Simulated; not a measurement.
# 1 ML Cr on Rh(001), 1 substrate layers: parallel and opposed starts, part 2 of 2

A self-consistent run ends on one state, which hangs on the start. Several orders of 1 ML Cr on Rh(001), 1 substrate layers are therefore started and their energies compared.

Plane-wave spin-polarised DFT; first run at PBE; each input names its own settings.

So far, largest site moment (μB): step 4 (start 1: ferro +) 2.72.

## (5) Run 2 (antiferro q=(1/2,1/2,0) +−)

Level of this step: PBE; plane-wave spin-polarised DFT, collinear, PAW, self-consistent single point; PAW set soft_1.

Wavevectors q are in fractions of the reciprocal vectors of the first cell as typed.

Now an order with opposed moments, at the same cutoff and smearing.

This order needs a doubled cell of 4 atoms.

input.yaml reads:

```yaml
crystal:
  lattice:
    - [5.36793, 0.0, 0.0]
    - [2.683965, 2.683965, 0.0]
    - [0.0, 0.0, 15.809132]
  atoms:
    - { symbol: Rh, position: [0.0, 0.0, 0.44916217] }
    - { symbol: Rh, position: [0.5, 0.0, 0.44916217] }
    - { symbol: Cr, position: [0.0, 0.5, 0.55083783], spin: 2.5 }
    - { symbol: Cr, position: [0.5, 0.5, 0.55083783], spin: -2.5 }
magnetization:
  spin_polarized: true
kpoints:
  mp_grid: { grid: [6, 12, 1] }
hamiltonian:
  xc: pbe
  pseudopotentials: { kind: paw, paw: { folder: soft_1 } }
scf:
  occupations: { method: fermi_dirac, width: 0.1 }
  lower_state_search: "off"
checkpoint:
  write: ground.run
  compress: false
  write_wavefunctions: false
  write_every: 100000
```

The run is started by

```console
dft run input.yaml --threads 4 --pin off --max-ram 8192MiB --backend cpu --events-out ev --progress --plain --runs-dir out
```

Numbers of over 12 decimals in the logs are rounded to 6 here.

The log of the run:

```text
[...]
Crystal: 4 atoms, lattice volume = 227.767 Å³
Basis set: ecut = 420 eV, 4421 PW (Γ)
Bands: 41, of which v1, the nominal top of the filled ones, is band 31 counted from 1 (30 counted from 0)
Symmetry: 8 space group operations
[...]
k-points: 16 of 72
[...]
Starting moments: Σ|m| = 5 μB on 2 of 4 sites
Starting magnetic order: antiferromagnet; a translation exchanges its spin sublattices: spin-degenerate at every k-point
[...]
SCF iter   1: F=—  HF=-19561.023194 eV  |F-HF|=—  |Δ(HF+E_count)|=         —  Δρ=5.69e-2 (↑5.69e-2 ↓5.69e-2)  dr2=3.31e1  dr2_m=2.23e0  M=0.000 μB ∫|m|=3.489 μB  β_m=0.30  ethr=3.10e-3  ⟨swp⟩=8.7  Hψ=3146  notcnv=0
[...]
SCF iter  15: F=-19557.132047 eV  HF=-19557.132047 eV  |F-HF|=3.26e-8  |Δ(HF+E_count)|=   8.29e-8  Δρ=1.67e-6 (↑1.67e-6 ↓1.67e-6)  dr2=5.85e-8  dr2_m=8.31e-10  M=0.000 μB ∫|m|=5.708 μB  ethr=1.61e-10  ⟨swp⟩=3.0  Hψ=1430  notcnv=0
SCF 1 converged in 15 iterations: F = -19557.132047 eV  dr2 = 5.85e-8
[...]
SCF converged after 15 iterations
Magnetization: 0.0000 μB (31.0000 up, 31.0000 down)
Absolute magnetization: 5.7580 μB (∫|ρ↑−ρ↓|, with the PAW one-centre terms)
[...]
Per-site moments (μB) at R_I (Å): [(1.0646709162108004e-16, 1.025922), (-1.1330156224445857e-16, 1.025922), (2.432092, 1.025922), (-2.432092, 1.025922)]
Free energy (F): -19557.132047 eV
[...]
Internal energy: -19556.890527 eV  (E = F + TS)
E sigma→0 (E₀):  -19557.011287 eV
Entropy (-TS):   -0.241520 eV (-60.380 meV/atom)
Fermi energy:    1.226706 eV
[...]
```

Run time: 5.2 s. Hardware: 4 threads of Arm Neoverse V1, shared host; peak memory 0.59 GiB; 19 s of CPU time.

Site moment by atom:

```
atom  site moment (μB)
 Rh1              0.00
 Rh2              0.00
 Cr3              2.43
 Cr4             -2.43
```

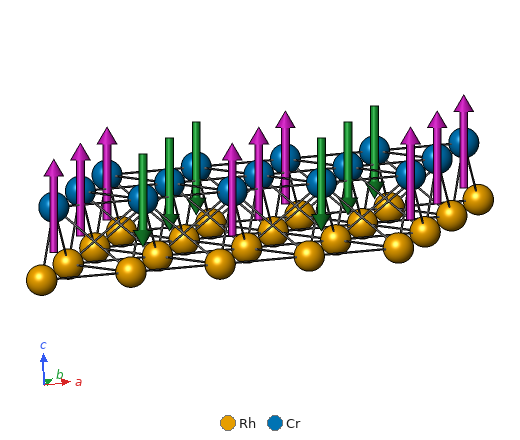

Site moment as arrows, the longest 2.43 μB. Up and down stand for the sign. Arrows give size and sign along the axis of quantisation, drawn up and down the page. The two directions have two colours. 2×3×1 cells are drawn. Some periodic images of atoms are drawn too.

The run ends antiferromagnetic, with moments up to 2.43 μB, 56.4 meV an atom below the first run in free energy.

## (6) Start 3: antiferro q=(0,1/2,0) +−

A self-consistent run from these starting moments shows which magnetic state they lead to.

This order needs a doubled cell of 4 atoms.

This run holds the same structure in another cell (a 5.368 → 2.684 Å, b 3.796 → 5.368 Å, γ 45.0 → 90.0°).

input.yaml, the sections that differ from step 5:

```yaml
crystal:
  lattice:
    - [2.683965, 0.0, 0.0]
    - [0.0, 5.36793, 0.0]
    - [0.0, 0.0, 15.809132]
  atoms:
    - { symbol: Rh, position: [0.0, 0.0, 0.44916217] }
    - { symbol: Rh, position: [0.0, 0.5, 0.44916217] }
    - { symbol: Cr, position: [0.5, 0.25, 0.55083783], spin: 2.5 }
    - { symbol: Cr, position: [0.5, 0.75, 0.55083783], spin: -2.5 }
kpoints:
  mp_grid: { grid: [12, 6, 1] }
# magnetization, hamiltonian, scf, checkpoint: as in step 5
```

The log of the run:

```text
[...]
Crystal: 4 atoms, lattice volume = 227.767 Å³
Basis set: ecut = 420 eV, 4433 PW (Γ)
Bands: 41, of which v1, the nominal top of the filled ones, is band 31 counted from 1 (30 counted from 0)
Symmetry: 4 space group operations
[...]
k-points: 28 of 72
[...]
Starting moments: Σ|m| = 5 μB on 2 of 4 sites
[...]
Absolute magnetization: 6.4031 μB (∫|ρ↑−ρ↓|, with the PAW one-centre terms)
[...]
Per-site moments (μB) at R_I (Å): [(6.743692551366286e-17, 1.025922), (-1.1399117328980864e-16, 1.025922), (2.576821, 1.025922), (-2.576821, 1.025922)]
Free energy (F): -19557.217013 eV
[...]
Internal energy: -19556.999334 eV  (E = F + TS)
E sigma→0 (E₀):  -19557.108173 eV
Entropy (-TS):   -0.217678 eV (-54.420 meV/atom)
Fermi energy:    1.180925 eV
[...]
[key lines of the parts left out:]
SCF converged after 15 iterations
Magnetization: 0.0000 μB (31.0000 up, 31.0000 down)
```

The job ended after 7.3 s (4 threads; peak memory 0.66 GiB; 28 s of CPU time).

Site moment by atom:

| atom | site moment (μB) |
| --- | --- |
| Rh1 | 0.00 |
| Rh2 | 0.00 |
| Cr3 | 2.58 |
| Cr4 | -2.58 |

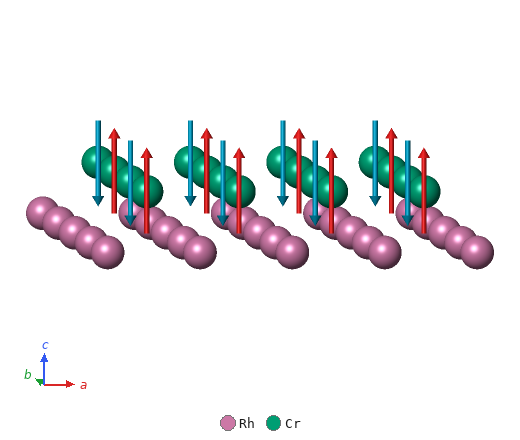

Site moment as arrows, the longest 2.58 μB. Up and down stand for the sign. Arrows give size and sign along the axis of quantisation, drawn up and down the page. The two directions have two colours. 4×2×1 cells are drawn. Some periodic images of atoms are drawn too.

The run ends antiferromagnetic, with moments up to 2.58 μB, 77.6 meV an atom below the first run in free energy.

## (7) The states side by side

Lowest of the starts tried; no proof of the ground state. Ranking, by row:

```
               typed order        final state  order kept  energy over the lowest (meV an atom)  energy (meV a magnetic atom)  largest moment (μB)  net moment (μB a cell)  atoms
  antiferro q=(0,1/2,0) +-  antiferromagnetic         yes                                     0                             0                2.577                       0      4
antiferro q=(1/2,1/2,0) +-  antiferromagnetic         yes                                 21.24                         42.48                2.432                       0      4
                   ferro +      ferromagnetic         yes                                  77.6                         155.2                2.717                   3.469      2
```

## (8) Do the couplings give these energies?

Couplings from a run on the lowest state (constrained moments), for some of the shells:

```csv
pair,distance (Å),mean J (meV),range within the shell (meV)
Cr–Cr,2.68,-14.7,15
Cr–Cr,3.80,-12.6,0
Cr–Cr,5.37,1.89,2.2
```

With E = −Σ J e·e over ordered pairs, summed pair by pair out to 6.00 Å, the orders cost (meV a magnetic atom):

```csv
typed order,self-consistent,from the couplings
"antiferro q=(0,1/2,0) +-",0.0,0.0
"antiferro q=(1/2,1/2,0) +-",42.5,9.9
ferro +,155.2,140.0
```

## (9) Results

```
lowest state found                : antiferromagnetic (typed antiferro q=(0,1/2,0) +−)
largest site moment in that state : 2.58 μB
net moment a cell in that state   : 0 μB
next state                        : antiferromagnetic, 42.5 meV a magnetic atom higher
```

What this shows: Of the runs that finished, the antiferromagnetic state from the start «antiferro q=(0,1/2,0) +−» lies lowest, with moments up to 2.58 μB, 42 meV a magnetic atom below the next, another antiferromagnetic state. A coupling run on the lowest state with moments reads a negative rotation (-87 meV a cell at q = (0.45, 0.00, 0.00) of its cell, a point of a coarse mesh), so another order, collinear or not, may lie lower; for orders in the ranking the self-consistent energies outweigh this reading. The couplings rank the orders as the self-consistent runs do; the largest miss is 32.6 meV, on an order at 42.5 meV.

To bear in mind: Only free energies at a smearing of 0.1 eV are compared; with states at the Fermi level the differences shift at zero width. Only the starts of this study were tried, which is no proof of the ground state: further patterns and wavevectors are not in the ranking. The program's own search for lower states was off in the run that this rests on.

[Logs and program files are shortened in this print: banners, set-up blocks, solver, clock and traceback lines can be left out without a mark of their own.]

[Logs are printed without paths, hosts, clocks, repeated set-up lines and the standing remarks that a program may print on its own settings, such as how far it seeks lower states.]

[Hosts, paths, dates, database ids (printed as entryN), source tags and the programs' standing remarks are cut or masked in the printed files.]

[Where a cell is said to come from a database of computed structures, the database is the Materials Project.]
